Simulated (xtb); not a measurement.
# Geometry relaxation, with input and output: C2H8OSSi (part 1 of 3)

The run: geometry relaxation of C2H8OSSi. Method and program: GFN-FF (xtb 6.7.1).

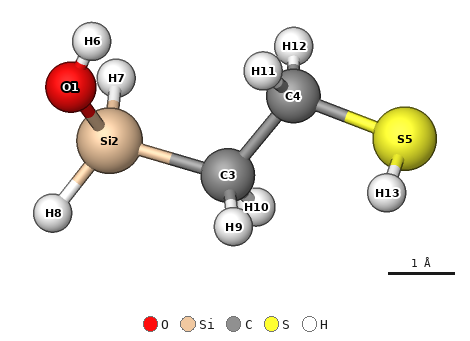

**Figure 1.** The structure as given in the input (ball-and-stick view, seen at a tilt; atoms are numbered from 1 in the order of the input).

### The input (start.xyz)
```
13

O     -2.332470     0.006630     0.674170
Si    -0.980270    -1.066580     0.994200
C      0.585920    -0.111930     0.438980
C      0.584410     0.384440    -1.111650
S      2.175110     1.204940    -1.509170
H     -2.557080     0.285080    -0.072810
H     -1.077430    -2.188320     0.128830
H     -1.034180    -1.240780     2.388740
H      0.820640     0.777970     1.054250
H      1.472230    -0.797910     0.581780
H     -0.276780     1.085570    -1.152880
H      0.404690    -0.392470    -1.753980
H      2.104500     2.145500    -0.655280
```

Launch command:
```bash
xtb --opt extreme --gfnff -- start.xyz > run.log 2> xtb.err
```

### What the program printed
```
* xtb version 6.7.1
   ID    Z sym.   atoms
    1    8 O      1
    2   14 Si     2
    3    6 C      3, 4
    4   16 S      5
    5    1 H      6-13

           -------------------------------------------------
          |                Calculation Setup                |
           -------------------------------------------------

          program call               : xtb --opt extreme --gfnff -- start.xyz
          coordinate file            : start.xyz
          omp threads                :                     1

          ==================== Thresholds ====================
          CN  :   150.00000
          rep :   500.00000
          disp:  2500.00000
          HB1 :   250.00000
          HB2 :   450.00000

          Pauling EN used:
          Z : 1  EN :  2.20
          Z : 6  EN :  2.55
          Z : 8  EN :  3.44
          Z :14  EN :  1.90
          Z :16  EN :  2.58
          electric field strengths (au): 0.000

           -------------------------------------------------
          |           Force Field Initialization            |
           -------------------------------------------------

          distances ...
          ----------------------------------------
          generating topology and atomic info file ...
          pair mat ...
          computing topology distances matrix with Floyd-Warshall algo ...
          making topology EEQ charges ...
          #fragments for EEQ constrain: 1
          ----------------------------------------
          generating topology and atomic info file ...
          pair mat ...
          computing topology distances matrix with Floyd-Warshall algo ...
          making topology EEQ charges ...
          #fragments for EEQ constrain: 1
          rings ...
          # BATM   78
          # H in HB   4

  atom   neighbors  erfCN metchar sp-hybrid imet pi  qest     coordinates
    1  O       2    1.91   0.00         3    0    0  -0.457   -4.407729    0.012529    1.273997
    2  Si      4    3.47   0.03         3    0    0   0.221   -1.852442   -2.015544    1.878766
    3  C       4    3.47   0.00         3    0    0  -0.062    1.107228   -0.211517    0.829552
    4  C       4    3.47   0.00         3    0    0  -0.017    1.104375    0.726486   -2.100714
    5  S       2    1.93   0.00         3    0    0  -0.132    4.110362    2.277007   -2.851918
    6  H       1    0.98   0.00         0    0    0   0.222   -4.832181    0.538723   -0.137591
    7  H       1    0.97   0.01         0    0    0  -0.002   -2.036048   -4.135325    0.243453
    8  H       1    0.97   0.00         0    0    0  -0.002   -1.954317   -2.344734    4.514064
    9  H       1    0.97   0.01         0    0    0   0.041    1.550785    1.470150    1.992244
   10  H       1    0.97   0.01         0    0    0   0.041    2.782111   -1.507831    1.099405
   11  H       1    0.97   0.01         0    0    0   0.040   -0.523038    2.051430   -2.178627
   12  H       1    0.98   0.00         0    0    0   0.040    0.764753   -0.741661   -3.314542
   13  H       1    0.98   0.00         0    0    0   0.068    3.976929    4.054407   -1.238300

          #atoms :   13
          #bonds :   12
          #angl  :   20
          #tors  :   26
          #nmol  :   1
          #optfrag :   1
           -------------------------------------------------
          |                   G F N - F F                   |
          |          A general generic force-field          |
          |                  Version 1.0.3                  |
           -------------------------------------------------
          Number of HB bonds (bound hydrogen)     42
          Number of HB bonds (unbound hydrogen)   30
          Number of XB bonds                      20

 E+G (total)                   0 d,  0 h,  0 min,  0.000 sec
 distance/D3 list               ...        0 min,  0.000 sec (  0.883%)
 non bonded repulsion           ...        0 min,  0.000 sec ( 12.164%)
 dCN                            ...        0 min,  0.000 sec (  6.992%)
 EEQ energy and q               ...        0 min,  0.000 sec (  9.557%)
 D3                             ...        0 min,  0.000 sec ( 11.617%)
 EEQ gradient                   ...        0 min,  0.000 sec (  3.702%)
 bonds                          ...        0 min,  0.000 sec (  9.110%)
 bend and torsion               ...        0 min,  0.000 sec ( 14.193%)
 bonded ATM                     ...        0 min,  0.000 sec (  7.182%)
 HB/XB (incl list setup)        ...        0 min,  0.000 sec ( 21.267%)

         :::::::::::::::::::::::::::::::::::::::::::::::::::::
         ::                     SUMMARY                     ::
         :::::::::::::::::::::::::::::::::::::::::::::::::::::
         :: total energy              -1.530398228941 Eh    ::
         :: gradient norm              0.386983332780 Eh/a0 ::
         ::.................................................::
         :: bond energy               -1.586880477625 Eh    ::
         :: angle energy               0.023244752562 Eh    ::
         :: torsion energy             0.000000843511 Eh    ::
         :: repulsion energy           0.124624194290 Eh    ::
         :: electrostat energy        -0.084231189556 Eh    ::
         :: dispersion energy         -0.006854960993 Eh    ::
         :: HB energy                 -0.000000581074 Eh    ::
         :: XB energy                  0.000000000000 Eh    ::
         :: bonded atm energy         -0.000300810056 Eh    ::
         :: external energy            0.000000000000 Eh    ::
         :: add. restraining           0.000000000000 Eh    ::
         :: total charge              -0.000000000000 e     ::
         :::::::::::::::::::::::::::::::::::::::::::::::::::::

      -----------------------------------------------------------
     |                   =====================                   |
     |                        A N C O P T                        |
     |                   =====================                   |
     |               Approximate Normal Coordinate               |
     |                Rational Function Optimizer                |
      -----------------------------------------------------------
      -----------------------------------------------------------
     |                   =====================                   |
     |                        A N C O P T                        |
     |                   =====================                   |
     |               Approximate Normal Coordinate               |
     |                Rational Function Optimizer                |
      -----------------------------------------------------------

          ...................................................
          :                      SETUP                      :
          :.................................................:
          :   optimization level           extreme          :
          :   max. optcycles                   260          :
          :   ANC micro-cycles                  20          :
          :   degrees of freedom                33          :
          :.................................................:
          :   RF solver                   davidson          :
          :   write xtbopt.log                true          :
          :   linear?                        false          :
          :   energy convergence         0.5000000E-07 Eh   :
          :   grad. convergence          0.5000000E-04 Eh/α :
          :   maxmium RF displ.          1.0000000          :
          :   Hlow (freq-cutoff)         0.1000000E-01      :
          :   Hmax (freq-cutoff)         5.0000000          :
          :   S6 in model hess.         20.0000000          :
          ...................................................

generating ANC from exact Hessian ...
Using GFN-FF Lindh-Hessian
 Shifting diagonal of input Hessian by    9.2864956325683333E-003
 Lowest  eigenvalues of input Hessian
    0.000000    0.000000    0.000000    0.000000    0.000000    0.000000
    0.010000    0.011140    0.012703    0.014253    0.019868    0.034429
    0.035872    0.047199    0.057772    0.062080    0.076750    0.080471
 Highest eigenvalues
    1.159910    1.191250    1.317093    1.441464    1.492819    2.147615

........................................................................
.............................. CYCLE    1 ..............................
........................................................................
     iter. time                 ...        0 min,  0.000 sec
 * total energy  :    -1.5303982 Eh     change        0.0000000E+00 Eh
   gradient norm :     0.3869833 Eh/α   predicted     0.0000000E+00 (   0.00%)
   displ. norm   :     0.2373170 α      lambda       -0.7728224E-01
   maximum displ.:     0.1630592 α      in ANC's #33, #22, #14, ...

........................................................................
.............................. CYCLE    2 ..............................
........................................................................
     iter. time                 ...        0 min,  0.000 sec
 * total energy  :    -1.5726896 Eh     change       -0.4229134E-01 Eh
   gradient norm :     0.0865012 Eh/α   predicted    -0.4081736E-01 (  -3.49%)
   displ. norm   :     0.1837273 α      lambda       -0.9951331E-02
   maximum displ.:     0.0549922 α      in ANC's #14, #22, #12, ...

........................................................................
.............................. CYCLE    3 ..............................
........................................................................
     iter. time                 ...        0 min,  0.000 sec
 * total energy  :    -1.5795732 Eh     change       -0.6883651E-02 Eh
   gradient norm :     0.0308903 Eh/α   predicted    -0.5143623E-02 ( -25.28%)
   displ. norm   :     0.1761189 α      lambda       -0.2997351E-02
   maximum displ.:     0.0630480 α      in ANC's #12, #14, #11, ...

........................................................................
.............................. CYCLE    4 ..............................
........................................................................
     iter. time                 ...        0 min,  0.000 sec
 * total energy  :    -1.5812776 Eh     change       -0.1704398E-02 Eh
   gradient norm :     0.0120802 Eh/α   predicted    -0.1545163E-02 (  -9.34%)
   displ. norm   :     0.0789118 α      lambda       -0.3771718E-03
   maximum displ.:     0.0311745 α      in ANC's #14, #3, #4, ...

........................................................................
.............................. CYCLE    5 ..............................
........................................................................
     iter. time                 ...        0 min,  0.000 sec
 * total energy  :    -1.5815694 Eh     change       -0.2917594E-03 Eh
   gradient norm :     0.0100389 Eh/α   predicted    -0.1897610E-03 ( -34.96%)
   displ. norm   :     0.1075826 α      lambda       -0.4125193E-03
   maximum displ.:     0.0495099 α      in ANC's #14, #4, #18, ...

........................................................................
.............................. CYCLE    6 ..............................
........................................................................
     iter. time                 ...        0 min,  0.000 sec
 * total energy  :    -1.5818154 Eh     change       -0.2460441E-03 Eh
   gradient norm :     0.0058641 Eh/α   predicted    -0.2086457E-03 ( -15.20%)
   displ. norm   :     0.0401016 α      lambda       -0.7663692E-04
   maximum displ.:     0.0248723 α      in ANC's #1, #14, #18, ...

........................................................................
.............................. CYCLE    7 ..............................
........................................................................
     iter. time                 ...        0 min,  0.000 sec
 * total energy  :    -1.5818734 Eh     change       -0.5798073E-04 Eh
   gradient norm :     0.0048488 Eh/α   predicted    -0.3838070E-04 ( -33.80%)
   displ. norm   :     0.0608050 α      lambda       -0.8383682E-04
   maximum displ.:     0.0436072 α      in ANC's #1, #14, #11, ...

........................................................................
.............................. CYCLE    8 ..............................
........................................................................
     iter. time                 ...        0 min,  0.000 sec
 * total energy  :    -1.5819305 Eh     change       -0.5707540E-04 Eh
   gradient norm :     0.0041126 Eh/α   predicted    -0.4207391E-04 ( -26.28%)
   displ. norm   :     0.0495629 α      lambda       -0.4284875E-04
   maximum displ.:     0.0382893 α      in ANC's #1, #2, #14, ...

........................................................................
.............................. CYCLE    9 ..............................
........................................................................
     iter. time                 ...        0 min,  0.000 sec
 * total energy  :    -1.5819608 Eh     change       -0.3032366E-04 Eh
   gradient norm :     0.0029304 Eh/α   predicted    -0.2147688E-04 ( -29.17%)
   displ. norm   :     0.0455394 α      lambda       -0.2901823E-04
   maximum displ.:     0.0356065 α      in ANC's #1, #2, #8, ...
```

The xtb run behind this (13 atoms in its input) needed 0.05 s on one thread of Intel Xeon at 2.7 GHz. The host was shared with other jobs, which can slow a run.
